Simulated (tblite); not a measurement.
Geometry relaxation of C₆H₁₅NSi₂ (part 1 of 2)

- system: C₆H₁₅NSi₂
- method: GFN2-xTB geometry optimisation, gas phase (tblite 0.8.0)

It belongs to a series of runs on one base structure; here: H on Si replaced by iPr.

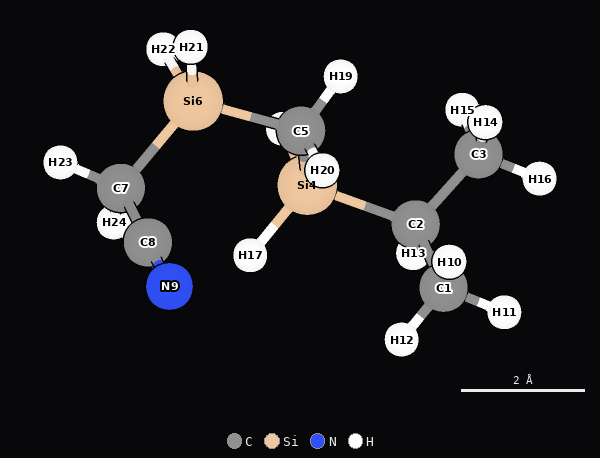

*The structure as given in the input (ball-and-stick view, seen at a tilt; atoms are numbered from 1 in the order of the input).*

### Input file
```
{"job": {"kind": "relax", "xc": "GFN2-xTB", "basis": "xTB"}, "charge": 0, "multiplicity": 1}
C     -2.295400     1.044000    -0.921400
C     -2.165800    -0.299300    -0.217400
C     -2.829800    -0.244100     1.170000
Si    -0.354600    -0.910600    -0.132000
C      0.702600     0.231800     0.876600
Si     2.440200    -0.394200     0.808300
C      3.261300    -0.289300    -0.863000
C      3.200800     1.059400    -1.428400
N      3.138400     2.114800    -1.891500
H     -1.803200     1.848200    -0.366300
H     -3.363000     1.320100    -1.020000
H     -1.881000     1.009200    -1.927600
H     -2.702400    -1.049600    -0.796300
H     -2.354800     0.496200     1.817500
H     -2.806000    -1.202500     1.676100
H     -3.896100     0.040300     1.076800
H      0.177900    -1.018300    -1.503800
H     -0.344900    -2.283300     0.471200
H      0.350500     0.275300     1.910800
H      0.653800     1.253700     0.478600
H      3.245700     0.407200     1.778600
H      2.511300    -1.789200     1.311000
H      4.315400    -0.588100    -0.752000
H      2.787200    -1.012100    -1.548300
```

The first line tells a small driver script what to run in tblite; the rest is the geometry in Å.

Machine: 1 CPU thread, shared host.

Launch command:
```bash
OMP_NUM_THREADS=1 python <driver script> task.json out
```

### Output
```
step      E/eV     max force
  0    -729.69515    2.060
  1    -729.80160    2.271
  2    -729.75630    4.186
  3    -729.84743    0.423
  4    -729.85809    0.381
  5    -729.88207    0.626
  6    -729.88917    0.350
  7    -729.89529    0.244
  8    -729.90023    0.350
  9    -729.90506    0.321
 10    -729.90847    0.167
 11    -729.91094    0.117
 12    -729.91305    0.196
 13    -729.91540    0.203
 14    -729.91764    0.116
 15    -729.91917    0.071
 16    -729.92002    0.069
 17    -729.92068    0.070
 18    -729.92144    0.090
 19    -729.92237    0.081
 20    -729.92336    0.096
 21    -729.92430    0.094
 22    -729.92518    0.083
 23    -729.92612    0.105
 24    -729.92707    0.087
 25    -729.92781    0.069
 26    -729.92826    0.045
 27    -729.92856    0.041
 28    -729.92886    0.045
 29    -729.92920    0.056
 30    -729.92952    0.042
 31    -729.92977    0.032
 32    -729.92996    0.029
 33    -729.93012    0.028
 34    -729.93026    0.031
 35    -729.93038    0.028
 36    -729.93051    0.029
 37    -729.93067    0.039
 38    -729.93086    0.038
 39    -729.93100    0.024
 40    -729.93109    0.018
 41    -729.93116    0.023
 42    -729.93124    0.031
 43    -729.93134    0.027
 44    -729.93145    0.028
 45    -729.93156    0.025
 46    -729.93167    0.029
 47    -729.93179    0.027
 48    -729.93189    0.021
 49    -729.93198    0.019
 50    -729.93206    0.018
 51    -729.93216    0.024
 52    -729.93227    0.022
 53    -729.93237    0.019
 54    -729.93246    0.026
 55    -729.93255    0.026
 56    -729.93263    0.023
 57    -729.93272    0.019
 58    -729.93280    0.020
 59    -729.93289    0.030
 60    -729.93298    0.033
 61    -729.93305    0.022
 62    -729.93311    0.014
 63    -729.93315    0.015
 64    -729.93320    0.018
 65    -729.93324    0.015
 66    -729.93327    0.012
 67    -729.93330    0.012
 68    -729.93334    0.017
 69    -729.93338    0.016
 70    -729.93341    0.011
 71    -729.93344    0.014
 72    -729.93346    0.014
 73    -729.93349    0.017
 74    -729.93352    0.014
 75    -729.93355    0.010
 76    -729.93356    0.010
```

### Trajectory as extended XYZ (Å, eV, eV/Å), 20 of the 77 frames kept, from step=0 to step=76
```
24
Properties=species:S:1:pos:R:3:forces:R:3 step=0 energy=-729.69515
C    -2.2954    1.0440   -0.9214   -0.5540   0.2910  -0.0790
C    -2.1658   -0.2993   -0.2174    0.0920  -0.0980   0.4850
C    -2.8298   -0.2441    1.1700   -0.4370   0.3400  -0.1910
Si   -0.3546   -0.9106   -0.1320   -0.9040  -0.8230  -0.3780
C     0.7026    0.2318    0.8766   -0.3350   0.8940   0.2680
Si    2.4402   -0.3942    0.8083    0.8760  -0.1510   1.8580
C     3.2613   -0.2893   -0.8630    0.4370   0.5890  -1.2260
C     3.2008    1.0594   -1.4284   -0.0210  -0.0720  -0.2360
N     3.1384    2.1148   -1.8915    0.0590  -1.2400   0.6300
H    -1.8032    1.8482   -0.3663   -0.0360  -0.2210  -0.0730
H    -3.3630    1.3201   -1.0200    0.4490  -0.0980   0.0700
H    -1.8810    1.0092   -1.9276    0.0670  -0.0240   0.0740
H    -2.7024   -1.0496   -0.7963   -0.1860  -0.0150  -0.1450
H    -2.3548    0.4962    1.8175    0.0140  -0.0830  -0.1550
H    -2.8060   -1.2025    1.6761    0.1350  -0.1330  -0.0460
H    -3.8961    0.0403    1.0768    0.4880  -0.0770  -0.0260
H     0.1779   -1.0183   -1.5038   -0.0750   0.0000   0.0340
H    -0.3449   -2.2833    0.4712    0.0040   0.4060  -0.1810
H     0.3505    0.2753    1.9108    0.1120   0.0090  -0.1770
H     0.6538    1.2537    0.4786   -0.0180  -0.2050   0.1210
H     3.2457    0.4072    1.7786   -0.0750  -0.1310  -0.2780
H     2.5113   -1.7892    1.3110    0.0100   0.1990  -0.2640
H     4.3154   -0.5881   -0.7520   -0.2730   0.2150  -0.1520
H     2.7872   -1.0121   -1.5483    0.1730   0.4290   0.0650
24
Properties=species:S:1:pos:R:3:forces:R:3 step=4 energy=-729.85809
C    -2.3049    1.0460   -0.9219   -0.0260  -0.0480   0.0170
C    -2.1734   -0.3007   -0.2082   -0.1040  -0.0300  -0.0390
C    -2.8373   -0.2397    1.1683   -0.0100  -0.0080  -0.0120
Si   -0.3810   -0.9304   -0.1418   -0.0770   0.0590  -0.0260
C     0.6968    0.2428    0.8777    0.0260  -0.0600  -0.0420
Si    2.4665   -0.3923    0.8609    0.0760   0.0910   0.1100
C     3.2698   -0.2789   -0.8814   -0.0410  -0.0830   0.2130
C     3.2020    1.0376   -1.4335    0.0170  -0.3360   0.0410
N     3.1385    2.0909   -1.8758   -0.0260   0.0790   0.0190
H    -1.8045    1.8393   -0.3686    0.0120  -0.0690   0.0180
H    -3.3551    1.3187   -1.0177   -0.0240   0.0200   0.0090
H    -1.8786    1.0077   -1.9227    0.0300  -0.0400   0.0420
H    -2.7123   -1.0465   -0.8003   -0.1830   0.0490  -0.0370
H    -2.3537    0.4940    1.8104    0.0410   0.0140  -0.0570
H    -2.8001   -1.2038    1.6713    0.0600  -0.0280  -0.0440
H    -3.8856    0.0406    1.0739   -0.0160   0.0360  -0.0260
H     0.1725   -1.0190   -1.5031   -0.0980  -0.0180  -0.0130
H    -0.3457   -2.2706    0.4651   -0.0310   0.0150  -0.0210
H     0.3510    0.2784    1.9093   -0.0270   0.0480  -0.0480
H     0.6521    1.2554    0.4806   -0.0170  -0.0150   0.0220
H     3.2549    0.4110    1.7781    0.2850   0.1830   0.1740
H     2.5136   -1.7882    1.3007    0.0610  -0.0700  -0.0880
H     4.3109   -0.5777   -0.7626    0.0850   0.0910  -0.1460
H     2.7917   -0.9948   -1.5510   -0.0130   0.1180  -0.0640
24
Properties=species:S:1:pos:R:3:forces:R:3 step=8 energy=-729.90023
C    -2.3127    1.0411   -0.9209    0.0170  -0.0130  -0.0040
C    -2.1948   -0.3085   -0.2168   -0.0430   0.0050  -0.0340
C    -2.8415   -0.2408    1.1647    0.0110  -0.0160  -0.0160
Si   -0.3961   -0.9249   -0.1476    0.0260  -0.0430   0.0000
C     0.7038    0.2368    0.8737    0.0770  -0.0590  -0.0020
Si    2.4921   -0.3736    0.9021    0.0960   0.0300  -0.0420
C     3.2733   -0.2927   -0.8582    0.0410   0.0070   0.0000
C     3.1994    1.0098   -1.4275   -0.0410   0.3470   0.0220
N     3.1345    2.0701   -1.8586   -0.0160  -0.1680   0.0530
H    -1.8018    1.8225   -0.3620   -0.0040  -0.0220   0.0350
H    -3.3597    1.3247   -1.0171   -0.0080   0.0400  -0.0260
H    -1.8733    0.9977   -1.9148   -0.0240   0.0010  -0.0220
H    -2.7580   -1.0374   -0.8096   -0.0490   0.0110   0.0070
H    -2.3446    0.4956    1.7951    0.0020  -0.0200  -0.0460
H    -2.7885   -1.2082    1.6616   -0.0330   0.0340  -0.0010
H    -3.8883    0.0471    1.0721   -0.0080  -0.0180   0.0570
H     0.1474   -1.0226   -1.5093   -0.0630   0.0050  -0.0520
H    -0.3549   -2.2650    0.4594   -0.0390   0.0100  -0.0050
H     0.3434    0.2868    1.8979   -0.0530  -0.0150   0.0540
H     0.6506    1.2499    0.4826    0.0420   0.0420  -0.0670
H     3.3132    0.4443    1.8082    0.0050  -0.0540  -0.0540
H     2.5303   -1.7947    1.2801    0.0710   0.0780   0.0150
H     4.3275   -0.5625   -0.7926    0.0290  -0.0770   0.0000
H     2.7869   -0.9758   -1.5551   -0.0380  -0.1060   0.1280
24
Properties=species:S:1:pos:R:3:forces:R:3 step=12 energy=-729.91305
C    -2.3157    1.0400   -0.9228   -0.0130   0.0040  -0.0080
C    -2.2056   -0.3128   -0.2250    0.0060  -0.0030   0.0200
C    -2.8436   -0.2424    1.1594   -0.0160   0.0050   0.0160
Si   -0.3973   -0.9264   -0.1510   -0.0510   0.0180  -0.0270
C     0.7164    0.2317    0.8740   -0.0580   0.0010  -0.0410
Si    2.5140   -0.3629    0.9065   -0.0720  -0.0110   0.0160
C     3.2839   -0.2910   -0.8533    0.0090   0.0400   0.0210
C     3.1944    1.0216   -1.4051    0.0500  -0.1840  -0.0460
N     3.1257    2.0708   -1.8561   -0.0500   0.1380   0.0190
H    -1.8013    1.8117   -0.3528   -0.0010  -0.0110  -0.0160
H    -3.3605    1.3350   -1.0224    0.0210   0.0120  -0.0050
H    -1.8763    0.9952   -1.9168   -0.0050   0.0320  -0.0060
H    -2.7844   -1.0336   -0.8129    0.0370  -0.0150  -0.0120
H    -2.3393    0.4937    1.7815    0.0190   0.0140   0.0030
H    -2.7910   -1.2062    1.6597   -0.0030  -0.0240   0.0150
H    -3.8916    0.0457    1.0836   -0.0090   0.0030   0.0060
H     0.1242   -1.0228   -1.5227   -0.0330   0.0070  -0.0160
H    -0.3669   -2.2643    0.4577   -0.0190  -0.0120   0.0030
H     0.3349    0.2855    1.8953    0.0630  -0.0130  -0.0640
H     0.6609    1.2453    0.4728    0.0450  -0.0570   0.0030
H     3.3377    0.4471    1.8097    0.0280   0.0080  -0.0060
H     2.5536   -1.7813    1.2781    0.0700  -0.0060   0.0570
H     4.3375   -0.5722   -0.8038   -0.0230   0.0050  -0.0100
H     2.7784   -0.9875   -1.5260    0.0030   0.0480   0.0760
24
Properties=species:S:1:pos:R:3:forces:R:3 step=16 energy=-729.92002
C    -2.3186    1.0389   -0.9250   -0.0050   0.0230   0.0020
C    -2.2151   -0.3146   -0.2274   -0.0020   0.0070  -0.0130
C    -2.8469   -0.2434    1.1601    0.0020   0.0020   0.0000
Si   -0.4088   -0.9281   -0.1593    0.0270  -0.0140   0.0000
C     0.7164    0.2230    0.8632    0.0350  -0.0200  -0.0190
Si    2.5184   -0.3577    0.9139    0.0300  -0.0190   0.0160
C     3.2918   -0.2843   -0.8433   -0.0060  -0.0280  -0.0190
C     3.1993    1.0191   -1.4106   -0.0250   0.0640   0.0030
N     3.1101    2.0772   -1.8403   -0.0070  -0.0430   0.0240
H    -1.8007    1.8033   -0.3504    0.0190   0.0300  -0.0040
H    -3.3586    1.3447   -1.0267   -0.0340  -0.0010   0.0090
H    -1.8793    1.0007   -1.9193    0.0100  -0.0040   0.0040
H    -2.7925   -1.0343   -0.8169    0.0070  -0.0220  -0.0060
H    -2.3328    0.4942    1.7731   -0.0120  -0.0080   0.0250
H    -2.7935   -1.2078    1.6611    0.0090   0.0100   0.0050
H    -3.8951    0.0456    1.0927   -0.0030   0.0150  -0.0020
H     0.1011   -1.0215   -1.5353   -0.0170  -0.0010  -0.0110
H    -0.3793   -2.2643    0.4559   -0.0120  -0.0010  -0.0140
H     0.3406    0.2819    1.8844    0.0010  -0.0080  -0.0150
H     0.6768    1.2360    0.4635   -0.0090  -0.0010  -0.0320
H     3.3573    0.4497    1.8077   -0.0290   0.0220   0.0030
H     2.5852   -1.7737    1.2906    0.0360  -0.0130   0.0520
H     4.3410   -0.5778   -0.8116    0.0230   0.0180   0.0400
H     2.7713   -0.9872   -1.4926   -0.0380  -0.0090  -0.0470
24
Properties=species:S:1:pos:R:3:forces:R:3 step=20 energy=-729.92336
C    -2.3216    1.0441   -0.9253    0.0080  -0.0330   0.0110
C    -2.2174   -0.3129   -0.2298    0.0180   0.0120   0.0320
C    -2.8481   -0.2423    1.1601    0.0080   0.0060  -0.0050
Si   -0.4092   -0.9310   -0.1640   -0.0330   0.0110  -0.0150
C     0.7246    0.2154    0.8531    0.0030  -0.0040   0.0050
Si    2.5269   -0.3626    0.9187    0.0180  -0.0080  -0.0320
C     3.2927   -0.2871   -0.8445   -0.0240   0.0080   0.0260
C     3.1956    1.0201   -1.4071   -0.0190  -0.0680   0.0650
N     3.0997    2.0797   -1.8300   -0.0050   0.0170  -0.0070
H    -1.7969    1.8077   -0.3523   -0.0430  -0.0160  -0.0170
H    -3.3643    1.3486   -1.0254    0.0510  -0.0010   0.0110
H    -1.8791    1.0035   -1.9189   -0.0290   0.0070   0.0090
H    -2.7910   -1.0393   -0.8193    0.0130   0.0600   0.0270
H    -2.3336    0.4925    1.7770   -0.0060   0.0000  -0.0110
H    -2.7924   -1.2061    1.6630   -0.0110   0.0060  -0.0210
H    -3.8966    0.0496    1.0958    0.0230  -0.0080  -0.0070
H     0.0863   -1.0214   -1.5447    0.0030  -0.0120  -0.0160
H    -0.3883   -2.2663    0.4513    0.0000  -0.0140  -0.0120
H     0.3454    0.2775    1.8727   -0.0060   0.0010  -0.0030
H     0.6828    1.2279    0.4498    0.0170  -0.0260  -0.0200
H     3.3562    0.4585    1.8078   -0.0170   0.0300   0.0090
H     2.6113   -1.7740    1.3143    0.0190   0.0150   0.0250
H     4.3450   -0.5749   -0.8042   -0.0560  -0.0020  -0.0370
H     2.7605   -0.9873   -1.4907    0.0680   0.0200  -0.0150
24
Properties=species:S:1:pos:R:3:forces:R:3 step=24 energy=-729.92707
C    -2.3228    1.0446   -0.9237    0.0090   0.0370  -0.0070
C    -2.2167   -0.3084   -0.2268    0.0120   0.0010  -0.0100
C    -2.8476   -0.2399    1.1605    0.0050   0.0040   0.0240
Si   -0.4134   -0.9340   -0.1729    0.0480  -0.0300  -0.0010
C     0.7348    0.2024    0.8409   -0.0300  -0.0190   0.0010
Si    2.5396   -0.3684    0.9245   -0.0580   0.0140   0.0630
C     3.2892   -0.2907   -0.8389    0.0100  -0.0120   0.0010
C     3.1845    1.0180   -1.3908   -0.0130   0.0600  -0.0210
N     3.0855    2.0774   -1.8144   -0.0080  -0.0120   0.0200
H    -1.8007    1.8104   -0.3558    0.0250   0.0320   0.0360
H    -3.3623    1.3533   -1.0212   -0.0370  -0.0120   0.0050
H    -1.8855    1.0069   -1.9183    0.0010  -0.0170  -0.0300
H    -2.7903   -1.0311   -0.8168   -0.0300  -0.0030  -0.0040
H    -2.3343    0.4923    1.7794    0.0210   0.0280   0.0160
H    -2.7936   -1.2043    1.6602   -0.0060  -0.0240   0.0010
H    -3.8948    0.0529    1.0972   -0.0150   0.0010  -0.0170
H     0.0671   -1.0247   -1.5602    0.0080  -0.0110   0.0070
H    -0.4000   -2.2711    0.4411    0.0070  -0.0020  -0.0220
H     0.3494    0.2728    1.8575   -0.0060   0.0110   0.0050
H     0.6956    1.2113    0.4278    0.0300  -0.0160  -0.0010
H     3.3520    0.4776    1.8095   -0.0240   0.0100  -0.0220
H     2.6496   -1.7697    1.3484    0.0020   0.0150   0.0010
H     4.3404   -0.5731   -0.8066    0.0390  -0.0220  -0.0310
H     2.7626   -0.9849   -1.4930    0.0100  -0.0330  -0.0170
24
Properties=species:S:1:pos:R:3:forces:R:3 step=28 energy=-729.92886
C    -2.3220    1.0496   -0.9231   -0.0050  -0.0080   0.0100
C    -2.2142   -0.3052   -0.2259   -0.0060   0.0020  -0.0010
C    -2.8458   -0.2378    1.1631    0.0060   0.0030  -0.0150
Si   -0.4117   -0.9394   -0.1781   -0.0290   0.0080  -0.0020
C     0.7350    0.1944    0.8366   -0.0040   0.0050   0.0130
Si    2.5389   -0.3706    0.9311    0.0190  -0.0050  -0.0400
C     3.2887   -0.2935   -0.8368    0.0130   0.0010  -0.0130
C     3.1779    1.0191   -1.3837    0.0110  -0.0420   0.0020
N     3.0769    2.0789   -1.8051   -0.0160   0.0120   0.0180
H    -1.7997    1.8166   -0.3539    0.0000  -0.0070  -0.0180
H    -3.3648    1.3529   -1.0177    0.0140  -0.0020   0.0090
H    -1.8892    1.0070   -1.9208   -0.0030   0.0140   0.0230
H    -2.7926   -1.0262   -0.8149   -0.0080   0.0120   0.0030
H    -2.3326    0.4952    1.7832   -0.0040  -0.0150  -0.0010
H    -2.7953   -1.2054    1.6589    0.0070   0.0180   0.0010
H    -3.8939    0.0544    1.0951    0.0190   0.0050   0.0010
H     0.0616   -1.0287   -1.5668    0.0220  -0.0120  -0.0040
H    -0.4034   -2.2761    0.4328    0.0110  -0.0300  -0.0090
H     0.3487    0.2729    1.8521   -0.0270   0.0140   0.0010
H     0.7063    1.2008    0.4168    0.0000  -0.0060   0.0040
H     3.3438    0.4895    1.8068   -0.0080   0.0250  -0.0020
H     2.6668   -1.7657    1.3660   -0.0090  -0.0050   0.0020
H     4.3419   -0.5748   -0.8121   -0.0010   0.0120  -0.0030
H     2.7667   -0.9883   -1.4962   -0.0010   0.0010   0.0240
24
Properties=species:S:1:pos:R:3:forces:R:3 step=32 energy=-729.92996
C    -2.3221    1.0522   -0.9208    0.0030  -0.0090  -0.0030
C    -2.2142   -0.3032   -0.2264    0.0070  -0.0120   0.0040
C    -2.8432   -0.2360    1.1627   -0.0050  -0.0020   0.0100
Si   -0.4144   -0.9437   -0.1819    0.0270  -0.0070   0.0070
C     0.7338    0.1887    0.8362    0.0070  -0.0060  -0.0150
Si    2.5413   -0.3718    0.9304   -0.0110   0.0070   0.0160
C     3.2921   -0.2964   -0.8375   -0.0010  -0.0080   0.0070
C     3.1756    1.0160   -1.3815   -0.0060   0.0160   0.0000
N     3.0671    2.0794   -1.7925   -0.0080  -0.0120   0.0110
H    -1.7978    1.8201   -0.3552   -0.0040  -0.0080   0.0010
H    -3.3654    1.3526   -1.0129    0.0020   0.0200   0.0080
H    -1.8917    1.0099   -1.9188    0.0030   0.0120  -0.0090
H    -2.7983   -1.0207   -0.8137    0.0000   0.0010  -0.0080
H    -2.3311    0.4947    1.7856    0.0130   0.0040  -0.0050
H    -2.7944   -1.2030    1.6584    0.0070  -0.0070   0.0050
H    -3.8901    0.0571    1.0937   -0.0110   0.0130   0.0090
H     0.0634   -1.0346   -1.5707    0.0060  -0.0020   0.0190
H    -0.4027   -2.2852    0.4235    0.0000   0.0090  -0.0170
H     0.3411    0.2769    1.8492    0.0060  -0.0060  -0.0200
H     0.7135    1.1930    0.4106   -0.0230   0.0000  -0.0010
H     3.3360    0.5034    1.8029   -0.0100   0.0020  -0.0180
H     2.6754   -1.7634    1.3766   -0.0060   0.0090  -0.0100
H     4.3459   -0.5740   -0.8174    0.0090  -0.0010   0.0090
H     2.7685   -0.9922   -1.4932   -0.0050  -0.0130   0.0020
24
Properties=species:S:1:pos:R:3:forces:R:3 step=36 energy=-729.93051
C    -2.3215    1.0522   -0.9202    0.0040   0.0130   0.0010
C    -2.2133   -0.3040   -0.2261   -0.0090   0.0110  -0.0080
C    -2.8423   -0.2354    1.1638    0.0100   0.0010  -0.0060
Si   -0.4127   -0.9467   -0.1830   -0.0270   0.0050  -0.0100
C     0.7343    0.1858    0.8329   -0.0130   0.0130  -0.0040
Si    2.5412   -0.3714    0.9310    0.0010   0.0040  -0.0110
C     3.2936   -0.2989   -0.8368   -0.0030   0.0020   0.0020
C     3.1732    1.0144   -1.3789   -0.0090  -0.0190   0.0140
N     3.0598    2.0792   -1.7844   -0.0060   0.0020  -0.0020
H    -1.7971    1.8199   -0.3552    0.0150  -0.0030   0.0160
H    -3.3644    1.3565   -1.0087    0.0060  -0.0040   0.0010
H    -1.8926    1.0139   -1.9192   -0.0050  -0.0060   0.0000
H    -2.8001   -1.0185   -0.8145    0.0100  -0.0110   0.0020
H    -2.3277    0.4949    1.7855    0.0070   0.0000  -0.0060
H    -2.7928   -1.2028    1.6595   -0.0070   0.0040   0.0020
H    -3.8892    0.0609    1.0957    0.0150  -0.0050   0.0100
H     0.0664   -1.0380   -1.5695    0.0100   0.0010  -0.0130
H    -0.4023   -2.2895    0.4155    0.0000  -0.0140   0.0050
H     0.3385    0.2770    1.8438    0.0070  -0.0130   0.0070
H     0.7115    1.1894    0.4064   -0.0120   0.0090  -0.0140
H     3.3301    0.5118    1.7975    0.0100   0.0140   0.0070
H     2.6783   -1.7608    1.3802   -0.0050  -0.0030  -0.0020
H     4.3487   -0.5736   -0.8172   -0.0130  -0.0030   0.0070
H     2.7688   -0.9967   -1.4903    0.0140   0.0010   0.0030
```

The GFN2-xTB geometry optimisation behind this (24 atoms in its input) took 0.63 s of wall time on one thread of Arm Neoverse V2, with a peak memory of 0.18 GiB. The machine was shared, so the time is rough.
